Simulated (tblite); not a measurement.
## Geometry relaxation, with input and output: C₃H₇B₂N (part 2 of 2)

C₃H₇B₂N, SMILES CN1BC=CB1; GFN2-xTB geometry optimisation, gas phase (tblite 0.8.0). 

Geometry of the input (Å):
```
C  -1.7014  0.1137  -0.3282
N  -0.6740  0.2888  0.6592
B  0.4226  1.2591  0.2411
C  1.4865  0.4035  -0.4907
C  1.3498  -0.8968  -0.1439
B  0.1347  -0.9960  0.8423
H  -1.5558  -0.7964  -0.9106
H  -2.6960  0.0399  0.1756
H  -1.7062  0.9568  -1.0219
H  0.6271  2.2907  0.8182
H  2.2501  0.7654  -1.1664
H  1.9630  -1.7160  -0.5076
H  0.0951  -1.7122  1.8153
```

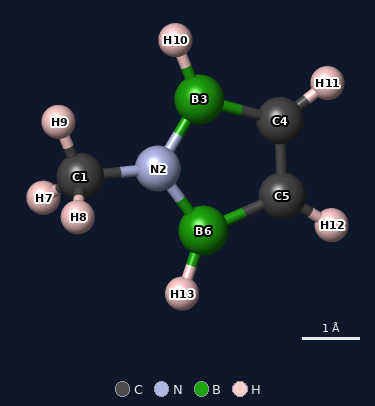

The geometry at step 43 of the log (ball-and-stick view, seen at a tilt; atoms are numbered from 1 in the order of the input).

## Trajectory as extended XYZ, continued
```
13
Properties=species:S:1:pos:R:3:forces:R:3 step=29 energy=-418.56987
C    -1.9542    0.2201   -0.0651    0.0670   0.0130  -0.0620
N    -0.5224    0.0274   -0.1546    0.2160   0.0490   0.1790
B     0.4512    1.0494   -0.3042    0.0460   0.1180   0.1100
C     1.8751    0.3767   -0.2983    0.0320   0.0660  -0.0130
C     1.7123   -0.9053    0.0572    0.0220   0.0340   0.0560
B     0.1839   -1.1040    0.3411   -0.0360  -0.1170   0.0550
H    -2.4547   -0.4512   -0.7659   -0.0770   0.0310  -0.0180
H    -2.3385    0.0099    0.9378    0.0990  -0.0300  -0.0250
H    -2.1977    1.2507   -0.3177   -0.0770   0.0110  -0.0340
H     0.1940    2.1845   -0.2176   -0.0420   0.0900  -0.1620
H     2.8404    0.8449   -0.4649   -0.0920  -0.0830  -0.0440
H     2.5262   -1.6054    0.2102   -0.0440   0.0640  -0.0560
H    -0.3201   -1.8971    1.0243   -0.1140  -0.2450   0.0160
13
Properties=species:S:1:pos:R:3:forces:R:3 step=31 energy=-418.59298
C    -1.9428    0.2229   -0.0486   -0.2700   0.0630   0.1440
N    -0.5129    0.0362   -0.1087    0.3040   0.1250   0.0180
B     0.4564    1.0558   -0.3150   -0.1310   0.1090   0.1360
C     1.8744    0.3790   -0.2882    0.0870   0.0970   0.0020
C     1.7092   -0.8994    0.0777    0.1120   0.1110  -0.0270
B     0.1858   -1.1225    0.3353   -0.2220   0.1080   0.0570
H    -2.4335   -0.4585   -0.7577    0.0060   0.2340   0.0990
H    -2.3511    0.0124    0.9551    0.2140  -0.0420  -0.2380
H    -2.1946    1.2636   -0.2851    0.0020  -0.2480  -0.0970
H     0.1940    2.1938   -0.3067   -0.0300   0.0510  -0.1420
H     2.8371    0.8530   -0.4567   -0.0780  -0.1420  -0.0280
H     2.5206   -1.5928    0.2309    0.1250  -0.0700  -0.0160
H    -0.3470   -1.9431    0.9499   -0.1200  -0.3960   0.0920
13
Properties=species:S:1:pos:R:3:forces:R:3 step=32 energy=-418.61337
C    -1.9337    0.2275   -0.0272   -0.3540   0.0710   0.2450
N    -0.5000    0.0489   -0.0600    0.1530   0.1210  -0.0930
B     0.4601    1.0655   -0.3275   -0.2300   0.1250   0.1370
C     1.8745    0.3846   -0.2767    0.0540   0.0750   0.0510
C     1.7086   -0.8903    0.1002    0.0930   0.0810  -0.0490
B     0.1823   -1.1425    0.3271   -0.3060   0.2280   0.1460
H    -2.4161   -0.4587   -0.7447    0.0820   0.3610   0.1760
H    -2.3550    0.0131    0.9732    0.2420  -0.0710  -0.2900
H    -2.1927    1.2731   -0.2483    0.0520  -0.3560  -0.1640
H     0.1934    2.2050   -0.4149   -0.0070  -0.1100  -0.1000
H     2.8346    0.8596   -0.4432   -0.0020  -0.1420  -0.0300
H     2.5194   -1.5792    0.2590    0.2080  -0.1200   0.0010
H    -0.3797   -2.0062    0.8652    0.0130  -0.2630  -0.0290
13
Properties=species:S:1:pos:R:3:forces:R:3 step=34 energy=-418.64349
C    -1.9337    0.2331   -0.0078    0.0920   0.0070   0.0590
N    -0.4902    0.0639   -0.0227   -0.3410   0.0350  -0.1050
B     0.4555    1.0782   -0.3221    0.0120   0.0640  -0.0070
C     1.8711    0.3946   -0.2588   -0.0310  -0.0160   0.0960
C     1.7065   -0.8790    0.1222    0.0260  -0.0890   0.0250
B     0.1671   -1.1477    0.3334    0.0210   0.0670   0.1470
H    -2.4066   -0.4422   -0.7352    0.0660   0.2190   0.1410
H    -2.3334    0.0103    0.9830   -0.0330  -0.1360   0.0330
H    -2.1934    1.2681   -0.2301   -0.0060  -0.0550  -0.1690
H     0.1924    2.2044   -0.5102   -0.0510  -0.0940  -0.0250
H     2.8339    0.8513   -0.4371    0.0760  -0.0350  -0.0330
H     2.5274   -1.5660    0.2757    0.0420  -0.0240  -0.0180
H    -0.4009   -2.0683    0.7918    0.1280   0.0560  -0.1440
13
Properties=species:S:1:pos:R:3:forces:R:3 step=35 energy=-418.64983
C    -1.9361    0.2346   -0.0024    0.1750   0.0290  -0.0090
N    -0.4933    0.0651   -0.0277   -0.2490   0.0130  -0.0180
B     0.4542    1.0789   -0.3218    0.0540   0.0290  -0.0460
C     1.8720    0.3961   -0.2523   -0.0320  -0.0170   0.0790
C     1.7089   -0.8783    0.1268   -0.0370  -0.0930   0.0580
B     0.1646   -1.1439    0.3359    0.0880  -0.0270   0.0970
H    -2.4092   -0.4320   -0.7313    0.0010   0.0960   0.0820
H    -2.3264    0.0073    0.9883   -0.0790  -0.1280   0.0850
H    -2.1967    1.2659   -0.2290   -0.0210   0.0410  -0.1260
H     0.1885    2.2000   -0.5272   -0.0490  -0.0540  -0.0130
H     2.8377    0.8470   -0.4336    0.0430  -0.0110  -0.0280
H     2.5339   -1.5641    0.2798   -0.0320   0.0090  -0.0270
H    -0.4024   -2.0762    0.7768    0.1380   0.1150  -0.1350
13
Properties=species:S:1:pos:R:3:forces:R:3 step=37 energy=-418.65668
C    -1.9341    0.2392    0.0090    0.0370   0.0270  -0.0130
N    -0.4975    0.0682   -0.0250    0.0780   0.0080   0.0940
B     0.4536    1.0801   -0.3240    0.0150  -0.0140  -0.0560
C     1.8725    0.3971   -0.2384   -0.0020  -0.0020   0.0210
C     1.7088   -0.8785    0.1392   -0.0150   0.0170   0.0500
B     0.1652   -1.1406    0.3423    0.0290  -0.0140  -0.0290
H    -2.4057   -0.4190   -0.7227   -0.0790  -0.0340   0.0060
H    -2.3259   -0.0001    0.9990   -0.0470  -0.0470   0.0140
H    -2.1998    1.2669   -0.2271   -0.0080   0.0760  -0.0290
H     0.1816    2.1936   -0.5642   -0.0230  -0.0680   0.0110
H     2.8414    0.8419   -0.4305   -0.0250  -0.0190   0.0010
H     2.5386   -1.5597    0.2858   -0.0600  -0.0160  -0.0100
H    -0.4030   -2.0885    0.7389    0.1020   0.0880  -0.0600
13
Properties=species:S:1:pos:R:3:forces:R:3 step=38 energy=-418.65857
C    -1.9324    0.2413    0.0133   -0.0510   0.0180   0.0010
N    -0.4976    0.0703   -0.0175    0.1480   0.0230   0.0770
B     0.4534    1.0802   -0.3266    0.0050  -0.0390  -0.0250
C     1.8723    0.3971   -0.2337    0.0110   0.0170  -0.0070
C     1.7076   -0.8782    0.1447    0.0200   0.0550   0.0280
B     0.1662   -1.1405    0.3434    0.0070   0.0420  -0.0590
H    -2.4037   -0.4169   -0.7191   -0.0710  -0.0340  -0.0040
H    -2.3287   -0.0036    1.0022   -0.0230  -0.0020  -0.0280
H    -2.1994    1.2695   -0.2263    0.0030   0.0330   0.0090
H     0.1798    2.1905   -0.5787   -0.0190  -0.0620   0.0080
H     2.8416    0.8411   -0.4298   -0.0420  -0.0300   0.0140
H     2.5374   -1.5587    0.2883   -0.0420  -0.0370   0.0030
H    -0.4011   -2.0915    0.7220    0.0560   0.0170  -0.0190
13
Properties=species:S:1:pos:R:3:forces:R:3 step=40 energy=-418.66100
C    -1.9320    0.2455    0.0229   -0.0640  -0.0060   0.0080
N    -0.4953    0.0766    0.0015    0.0540   0.0240  -0.0130
B     0.4538    1.0780   -0.3363    0.0070  -0.0130   0.0350
C     1.8733    0.3985   -0.2275    0.0140   0.0250  -0.0310
C     1.7079   -0.8750    0.1548    0.0390   0.0420  -0.0030
B     0.1681   -1.1398    0.3382   -0.0020   0.0580  -0.0310
H    -2.4046   -0.4145   -0.7100   -0.0110   0.0120  -0.0020
H    -2.3339   -0.0091    1.0087    0.0020   0.0590  -0.0490
H    -2.1976    1.2759   -0.2181    0.0060  -0.0460   0.0470
H     0.1770    2.1805   -0.6130   -0.0150  -0.0400  -0.0070
H     2.8422    0.8418   -0.4225   -0.0170  -0.0160   0.0130
H     2.5341   -1.5585    0.3004   -0.0120  -0.0300   0.0150
H    -0.3974   -2.0993    0.6832   -0.0020  -0.0710   0.0180
13
Properties=species:S:1:pos:R:3:forces:R:3 step=41 energy=-418.66160
C    -1.9329    0.2464    0.0266   -0.0110  -0.0090  -0.0040
N    -0.4944    0.0786    0.0055   -0.0050   0.0090  -0.0260
B     0.4542    1.0773   -0.3400    0.0040   0.0150   0.0310
C     1.8740    0.3996   -0.2265    0.0070   0.0150  -0.0210
C     1.7093   -0.8732    0.1576    0.0130   0.0100   0.0000
B     0.1680   -1.1398    0.3346   -0.0040   0.0020  -0.0020
H    -2.4063   -0.4129   -0.7067    0.0010   0.0200  -0.0010
H    -2.3337   -0.0093    1.0115   -0.0030   0.0520  -0.0270
H    -2.1975    1.2772   -0.2119   -0.0020  -0.0350   0.0380
H     0.1762    2.1773   -0.6276   -0.0100  -0.0500  -0.0020
H     2.8430    0.8427   -0.4175    0.0030   0.0010   0.0030
H     2.5342   -1.5581    0.3073   -0.0170  -0.0100   0.0100
H    -0.3985   -2.1053    0.6695    0.0250  -0.0190   0.0000
13
Properties=species:S:1:pos:R:3:forces:R:3 step=43 energy=-418.66207
C    -1.9341    0.2467    0.0287    0.0380  -0.0040  -0.0140
N    -0.4945    0.0793    0.0043   -0.0310  -0.0210  -0.0090
B     0.4548    1.0765   -0.3423    0.0060  -0.0010   0.0160
C     1.8752    0.4007   -0.2267    0.0010  -0.0010   0.0040
C     1.7108   -0.8716    0.1591   -0.0200  -0.0150   0.0050
B     0.1680   -1.1396    0.3307    0.0080  -0.0260   0.0090
H    -2.4100   -0.4104   -0.7044    0.0040   0.0110  -0.0040
H    -2.3324   -0.0071    1.0137   -0.0090   0.0230   0.0040
H    -2.1983    1.2771   -0.2053   -0.0080   0.0070   0.0110
H     0.1747    2.1722   -0.6376   -0.0130  -0.0050  -0.0060
H     2.8447    0.8435   -0.4120    0.0140   0.0160  -0.0100
H     2.5341   -1.5579    0.3140   -0.0210   0.0100   0.0010
H    -0.3974   -2.1090    0.6601    0.0330   0.0060  -0.0070
13
Properties=species:S:1:pos:R:3:forces:R:3 step=44 energy=-418.66226
C    -1.9338    0.2468    0.0295    0.0260   0.0030  -0.0080
N    -0.4946    0.0791    0.0038   -0.0210  -0.0220   0.0040
B     0.4551    1.0761   -0.3423   -0.0020  -0.0050   0.0000
C     1.8757    0.4011   -0.2261    0.0010  -0.0050   0.0140
C     1.7108   -0.8709    0.1606   -0.0140  -0.0090   0.0000
B     0.1683   -1.1396    0.3297    0.0020  -0.0240   0.0030
H    -2.4112   -0.4088   -0.7037    0.0030   0.0050  -0.0040
H    -2.3323   -0.0054    1.0148   -0.0040   0.0070   0.0070
H    -2.1991    1.2773   -0.2020   -0.0020   0.0210  -0.0020
H     0.1733    2.1693   -0.6431   -0.0120   0.0100  -0.0030
H     2.8457    0.8438   -0.4103    0.0090   0.0150  -0.0110
H     2.5334   -1.5574    0.3167   -0.0110   0.0050   0.0010
H    -0.3957   -2.1108    0.6546    0.0240  -0.0010  -0.0010
13
Properties=species:S:1:pos:R:3:forces:R:3 step=46 energy=-418.66239
C    -1.9330    0.2474    0.0304   -0.0110   0.0100   0.0040
N    -0.4948    0.0786    0.0050    0.0060  -0.0060   0.0030
B     0.4548    1.0758   -0.3425   -0.0050  -0.0140  -0.0030
C     1.8759    0.4014   -0.2243    0.0000   0.0030   0.0080
C     1.7100   -0.8704    0.1625    0.0040   0.0030  -0.0060
B     0.1684   -1.1406    0.3293    0.0020   0.0010  -0.0050
H    -2.4108   -0.4076   -0.7031    0.0010   0.0050  -0.0020
H    -2.3326   -0.0039    1.0159    0.0010   0.0010  -0.0010
H    -2.1991    1.2783   -0.1998    0.0080   0.0120  -0.0080
H     0.1721    2.1675   -0.6489   -0.0090   0.0040   0.0020
H     2.8461    0.8443   -0.4098   -0.0050   0.0050  -0.0040
H     2.5321   -1.5568    0.3186    0.0020  -0.0060   0.0040
H    -0.3934   -2.1135    0.6489    0.0060  -0.0190   0.0080
13
Properties=species:S:1:pos:R:3:forces:R:3 step=47 energy=-418.66243
C    -1.9328    0.2478    0.0303   -0.0180   0.0090   0.0050
N    -0.4949    0.0781    0.0054    0.0090   0.0020   0.0000
B     0.4545    1.0755   -0.3425   -0.0030  -0.0070  -0.0020
C     1.8758    0.4016   -0.2237    0.0000   0.0030   0.0010
C     1.7097   -0.8704    0.1627    0.0100   0.0050  -0.0060
B     0.1684   -1.1410    0.3293    0.0030   0.0060  -0.0040
H    -2.4105   -0.4073   -0.7033   -0.0020   0.0060  -0.0010
H    -2.3327   -0.0034    1.0159    0.0010   0.0020  -0.0030
H    -2.1988    1.2789   -0.1999    0.0110   0.0060  -0.0070
H     0.1716    2.1673   -0.6492   -0.0080  -0.0020   0.0030
H     2.8459    0.8447   -0.4101   -0.0090   0.0020   0.0000
H     2.5316   -1.5569    0.3187    0.0060  -0.0070   0.0040
H    -0.3922   -2.1143    0.6486    0.0010  -0.0230   0.0090
13
Properties=species:S:1:pos:R:3:forces:R:3 step=49 energy=-418.66254
C    -1.9331    0.2490    0.0296   -0.0090   0.0000   0.0020
N    -0.4953    0.0766    0.0047    0.0040   0.0080  -0.0020
B     0.4538    1.0743   -0.3423    0.0000   0.0080   0.0010
C     1.8756    0.4021   -0.2229   -0.0010  -0.0040  -0.0120
C     1.7097   -0.8705    0.1618    0.0110   0.0020   0.0020
B     0.1686   -1.1422    0.3288    0.0020   0.0030   0.0030
H    -2.4109   -0.4057   -0.7039   -0.0090   0.0060  -0.0020
H    -2.3327   -0.0018    1.0152   -0.0050   0.0040   0.0000
H    -2.1974    1.2807   -0.2013    0.0140  -0.0040  -0.0030
H     0.1697    2.1668   -0.6468   -0.0050  -0.0090   0.0030
H     2.8450    0.8460   -0.4111   -0.0080   0.0000   0.0080
H     2.5307   -1.5579    0.3189    0.0110  -0.0010  -0.0020
H    -0.3882   -2.1169    0.6516   -0.0050  -0.0120   0.0030
13
Properties=species:S:1:pos:R:3:forces:R:3 step=50 energy=-418.66258
C    -1.9333    0.2494    0.0292    0.0010  -0.0040  -0.0010
N    -0.4954    0.0761    0.0040   -0.0010   0.0020   0.0010
B     0.4537    1.0740   -0.3422   -0.0010   0.0070   0.0010
C     1.8757    0.4021   -0.2232   -0.0030  -0.0060  -0.0120
C     1.7101   -0.8706    0.1611    0.0040  -0.0020   0.0050
B     0.1688   -1.1425    0.3287    0.0010  -0.0010   0.0060
H    -2.4117   -0.4050   -0.7042   -0.0090   0.0040  -0.0030
H    -2.3327   -0.0012    1.0148   -0.0070   0.0040   0.0020
H    -2.1968    1.2812   -0.2020    0.0130  -0.0030  -0.0010
H     0.1688    2.1665   -0.6451   -0.0040  -0.0040   0.0010
H     2.8447    0.8465   -0.4112   -0.0040   0.0010   0.0070
H     2.5307   -1.5584    0.3189    0.0100   0.0040  -0.0040
H    -0.3871   -2.1177    0.6535   -0.0020  -0.0020  -0.0020
13
Properties=species:S:1:pos:R:3:forces:R:3 step=52 energy=-418.66262
C    -1.9335    0.2496    0.0287    0.0090  -0.0040  -0.0020
N    -0.4954    0.0755    0.0035   -0.0040  -0.0090   0.0050
B     0.4537    1.0739   -0.3416   -0.0040  -0.0040  -0.0010
C     1.8756    0.4018   -0.2243   -0.0040  -0.0030  -0.0020
C     1.7108   -0.8708    0.1607   -0.0060  -0.0050   0.0040
B     0.1692   -1.1428    0.3292   -0.0020  -0.0050   0.0050
H    -2.4130   -0.4040   -0.7048   -0.0030   0.0010  -0.0030
H    -2.3334   -0.0004    1.0143   -0.0050   0.0050   0.0020
H    -2.1953    1.2815   -0.2030    0.0090   0.0020   0.0010
H     0.1674    2.1662   -0.6430   -0.0010   0.0040  -0.0010
H     2.8442    0.8471   -0.4113    0.0020   0.0010   0.0020
H     2.5315   -1.5588    0.3183    0.0070   0.0080  -0.0050
H    -0.3861   -2.1184    0.6557    0.0020   0.0100  -0.0050
13
Properties=species:S:1:pos:R:3:forces:R:3 step=53 energy=-418.66265
C    -1.9335    0.2496    0.0286    0.0080  -0.0030  -0.0020
N    -0.4954    0.0751    0.0039   -0.0040  -0.0120   0.0050
B     0.4535    1.0738   -0.3412   -0.0060  -0.0090  -0.0020
C     1.8754    0.4014   -0.2249   -0.0040   0.0010   0.0040
C     1.7111   -0.8710    0.1608   -0.0070  -0.0030   0.0000
B     0.1694   -1.1431    0.3298   -0.0020  -0.0060   0.0030
H    -2.4135   -0.4033   -0.7052    0.0000   0.0000  -0.0010
H    -2.3344    0.0004    1.0140   -0.0020   0.0040   0.0000
H    -2.1939    1.2818   -0.2036    0.0060   0.0030   0.0020
H     0.1664    2.1659   -0.6424    0.0010   0.0040  -0.0010
H     2.8438    0.8474   -0.4114    0.0040  -0.0010   0.0000
H     2.5322   -1.5588    0.3176    0.0050   0.0090  -0.0030
H    -0.3855   -2.1189    0.6562    0.0020   0.0110  -0.0050
13
Properties=species:S:1:pos:R:3:forces:R:3 step=55 energy=-418.66269
C    -1.9333    0.2498    0.0287    0.0000   0.0010   0.0000
N    -0.4955    0.0743    0.0053   -0.0010  -0.0040   0.0020
B     0.4528    1.0732   -0.3409   -0.0030  -0.0050  -0.0020
C     1.8749    0.4012   -0.2249   -0.0020   0.0060   0.0060
C     1.7111   -0.8711    0.1615    0.0010   0.0020  -0.0060
B     0.1697   -1.1436    0.3307    0.0020  -0.0040  -0.0010
H    -2.4134   -0.4025   -0.7058    0.0010   0.0020   0.0030
H    -2.3360    0.0018    1.0139    0.0010   0.0020  -0.0040
H    -2.1914    1.2825   -0.2039    0.0000   0.0010   0.0010
H     0.1651    2.1653   -0.6428    0.0030  -0.0050   0.0020
H     2.8431    0.8477   -0.4117    0.0000  -0.0040  -0.0010
H     2.5331   -1.5581    0.3168    0.0020   0.0070   0.0010
H    -0.3845   -2.1199    0.6554   -0.0040   0.0020   0.0000
```

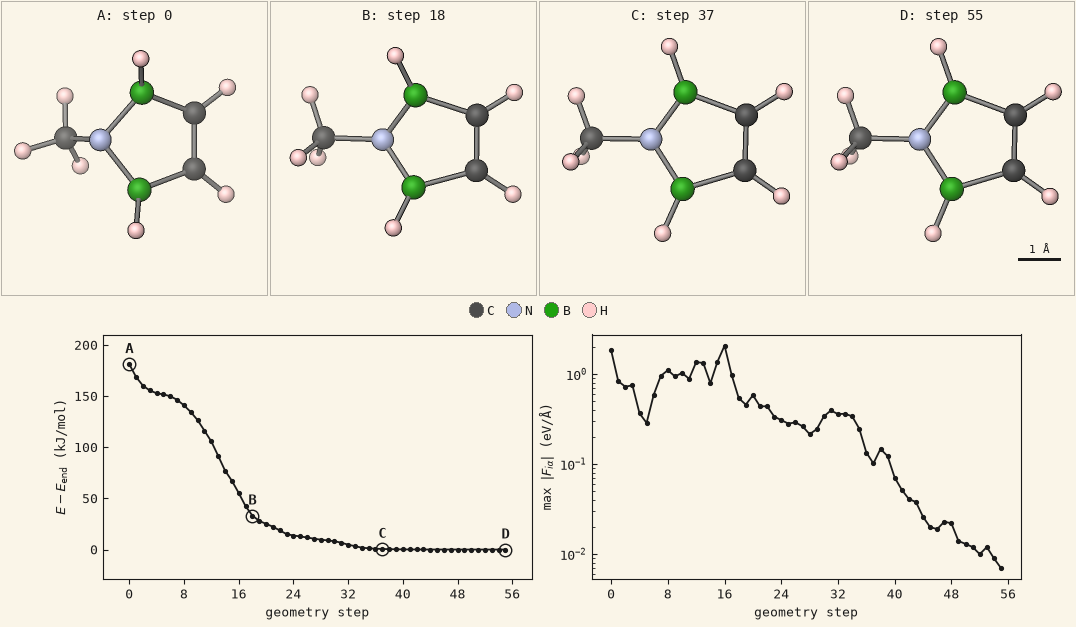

Frames of the relaxation (ball-and-stick view, seen at a tilt) above the curves, on which the letters mark them (steps are counted from 0).

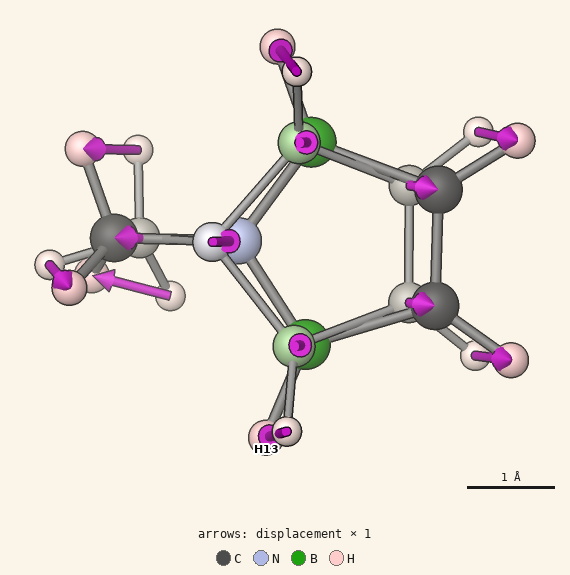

Start (faint) and end (solid) with the displacements as pink arrows, at true length (ball-and-stick view, seen at a tilt). The two geometries are laid on each other by the best rigid fit. The energy falls by 181.3 kJ/mol in 55 geometry steps. Largest force component: 1.8 eV/Å at the start, 0.007 eV/Å at the end. H10 moves most after the best rigid fit: 1.53 Å. By element the largest moves are H 1.53 Å, N 0.72 Å, B 0.60 Å, C 0.49 Å. Among the contacts that change: N2–B6 1.529 → 1.425 Å, N2–B3 1.523 → 1.420 Å, B6–H13 1.209 → 1.169 Å, B3–H10 1.200 → 1.169 Å. Among the angles that change: C1–N2–B6 111.0° → 124.3°, C1–N2–B3 113.8° → 125.6°, B3–N2–B6 100.8° → 110.2°. (Atoms are counted from 1 in the order of the input.)

## Summary

- outcome: converged
- total energy: −418.6627 eV
- hardware: 1 CPU thread, shared host
- peak memory: 0.18 GiB

Timing: the GFN2-xTB geometry optimisation behind this (13 atoms in its input) needed 0.36 s (wall time) on one thread of Arm Neoverse N1. The machine was shared with other jobs, which can slow a run.
